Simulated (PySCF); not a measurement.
# Run report: Rn⁺, atomic calculation

Rn⁺, configuration 1s2 2s2 2p6 3s2 3p6 3d10 4s2 4p6 4d10 4f14 5s2 5p6 5d10 6s1 6p5 6d1, multiplicity 4. Computed at this level: unrestricted TPSSh, aug-cc-pwCVTZ-DK3 plus 1 even-tempered diffuse shell per l, spin-free X2C-1e, Gaussian nucleus (PySCF).

**The program's output (extracts)**
```
damping factor = 0
level_shift factor = 0
DIIS = <class 'pyscf.scf.diis.CDIIS'>
diis_start_cycle = 1
diis_space = 10
diis_damp = 0
SCF conv_tol = 1e-09
SCF conv_tol_grad = None
number electrons alpha = 44  beta = 41
XC functionals = TPSSH
    V. N. Staroverov, G. E. Scuseria, J. Tao, and J. P. Perdew.,  J. Chem. Phys. 119, 12129 (2003)
cycle= 1 E= -23557.4895079354  delta_E= -0.0246  |g|= 0.195  |ddm|= 1.74
cycle= 2 E= -23557.4892902759  delta_E= 0.000218  |g|= 0.148  |ddm|= 1.57
cycle= 3 E= -23557.4824389512  delta_E= 0.00685  |g|= 0.0207  |ddm|= 0.787
cycle= 4 E= -23557.4826591736  delta_E= -0.00022  |g|= 0.00666  |ddm|= 0.101
cycle= 5 E= -23557.4828817791  delta_E= -0.000223  |g|= 0.00906  |ddm|= 0.255
cycle= 6 E= -23557.4826319871  delta_E= 0.00025  |g|= 0.00405  |ddm|= 0.253
cycle= 7 E= -23557.4825706644  delta_E= 6.13e-05  |g|= 0.00136  |ddm|= 0.109
cycle= 8 E= -23557.4825632234  delta_E= 7.44e-06  |g|= 5.42e-05  |ddm|= 0.0258
cycle= 9 E= -23557.4825632185  delta_E= 4.91e-09  |g|= 1.62e-05  |ddm|= 0.000658
cycle= 10 E= -23557.4825632179  delta_E= 6.18e-10  |g|= 1.05e-05  |ddm|= 0.000531
converged SCF energy = -23557.4825632179  <S^2> = 3.7524298  2S+1 = 4.0012147
```

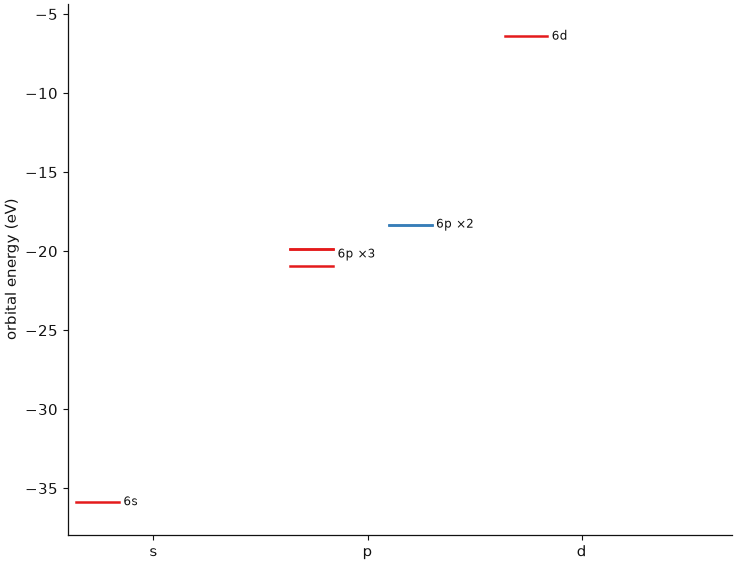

Figure 1. Orbital energies of the mean field, from the top down to −35.9 eV, by angular momentum, α spin at the left of each column and β at the right; ×n counts the orbitals under one label. Empty levels that the record names by l alone aren't drawn. The highest filled orbital is 6d α at −6.40 eV, the lowest empty one s β at −32.6 eV.

**Input**
```python
from pyscf import gto, scf, dft, mp, cc
import basis_set_exchange as bse
mol = gto.M(atom="Rn 0 0 0", charge=1, spin=3, symmetry="D2h",
            basis=gto.basis.parse(bse.get_basis("aug-cc-pwCVTZ-DK3", elements=["Rn"], fmt="nwchem", augment_diffuse=1)),
            nucmod="G")
mf = dft.UKS(mol, xc="TPSSH").sfx2c1e()
mf.irrep_nelec = {'Ag': (13, 11), 'B1g': (3, 3), 'B2g': (3, 3), 'B3g': (3, 3), 'Au': (1, 1), 'B1u': (7, 6), 'B2u': (7, 7), 'B3u': (7, 7)}
mf.kernel()
```

The script is an equivalent of what the driver set up; the driver started from orbitals of its own, so the log can be shorter than this script's would be, and it computed the properties (radii, ⟨L²⟩, response) afterwards. It held the occupations shell by shell, which the script's counts by irreducible representation don't always enforce.

**Summary**

- outcome: converged
- total energy: −23557.4826 hartree
- ⟨S²⟩: 3.752
- ⟨L²⟩: 7.64
- SCF iterations: 10
- hardware: 1 CPU thread, shared host
- CPU time: 36 s (integrals apart)

**Remarks**

The driver held the occupations shell by shell, and empty s levels lie below the filled 6d. The script shown fixes the counts by irreducible representation only, so by itself it can fall to another configuration. This is not the ground configuration of the species. ⟨L²⟩ departs from that of the intended term, so the determinant mixes terms.
